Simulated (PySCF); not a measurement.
**NMR shielding calculation of C₃H₁₀Ge₂O**

- system: C₃H₁₀Ge₂O, SMILES C=[C](C)[GeH2][O][GeH3]
- method: GIAO PBE0/pcSseg-1 NMR shielding, non-relativistic, gas phase (PySCF 2.14.0)

The run did not end well. The geometry comes from this level: GFN2-xTB.

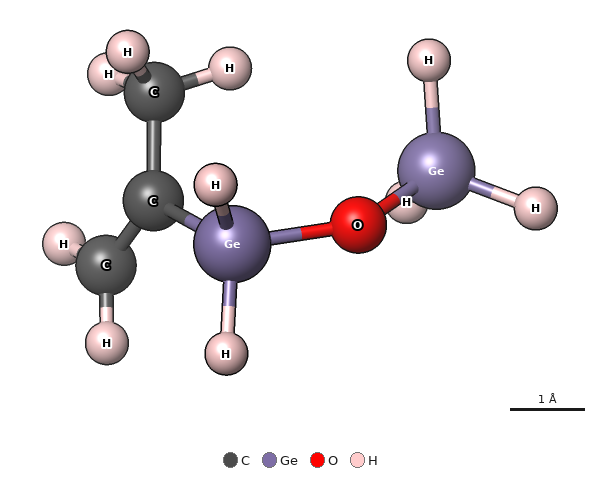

*The structure (ball-and-stick view, seen at a tilt). Sticks mark near contacts.*

## Input
```
{"job": {"kind": "nmr", "xc": "PBE0", "basis": "pcSseg-1", "pop": false, "scf": {"max_cycle": 8}}, "charge": 0, "multiplicity": 1}
C      1.442425    -1.810676     0.251989
C      1.110682    -0.556852    -0.014658
C      1.474498     0.591102     0.870593
Ge     0.022116    -0.117146    -1.596482
O     -1.571963     0.424494    -1.075716
Ge    -2.464312     0.851368     0.345357
H      1.160725    -2.618441    -0.405788
H      2.010908    -2.082849     1.129532
H      0.563774     1.068341     1.243900
H      2.077447     0.272154     1.718854
H      2.026078     1.339895     0.299606
H     -0.284959    -1.305856    -2.476404
H      0.536621     1.054440    -2.404967
H     -3.873196     0.941367    -0.144933
H     -2.280956    -0.214793     1.390347
H     -1.957488     2.172396     0.857358
```

The first line tells a small driver script what to run in PySCF; the rest is the geometry in Å.

Run on 1 CPU thread, shared host.

Command:
```bash
OMP_NUM_THREADS=1 python <driver script> task.json out
```

## Output
```
final grid: 124632 points
cycle   1  E = -4348.1268970925  dE = -7.821e-01  |g| = 1.476e+00  |ddm| = 3.802e+00
cycle   2  E = -4347.6506276344  dE =  4.763e-01  |g| = 2.102e+00  |ddm| = 2.191e+00
cycle   3  E = -4348.3053493231  dE = -6.547e-01  |g| = 4.800e-01  |ddm| = 1.806e+00
cycle   4  E = -4348.3461585482  dE = -4.081e-02  |g| = 9.186e-02  |ddm| = 3.637e-01
cycle   5  E = -4348.3471131219  dE = -9.546e-04  |g| = 1.409e-02  |ddm| = 6.889e-02
cycle   6  E = -4348.3471434386  dE = -3.032e-05  |g| = 7.572e-03  |ddm| = 1.774e-02
cycle   7  E = -4348.3471547583  dE = -1.132e-05  |g| = 1.766e-03  |ddm| = 6.462e-03
cycle   8  E = -4348.3471555264  dE = -7.681e-07  |g| = 6.266e-04  |ddm| = 2.073e-03
SCF not converged, last energy = -4348.3471555264
```

## Outcome

- outcome: not converged
- total energy: −4348.347156 hartree
- HOMO: −7.74 eV
- LUMO: −0.38 eV
- dipole moment: 1.59 D
- wall time: 13 s
- peak memory: 0.9 GiB

Some settings of this run were drawn to be unusual or wrong. The run did not converge. At least one of its steps failed, so the values that rest on that step are not results. Spin–orbit coupling is left out, which matters for the heavy atoms.

Hardware: one thread of Arm Neoverse V1. The machine was shared with other jobs.
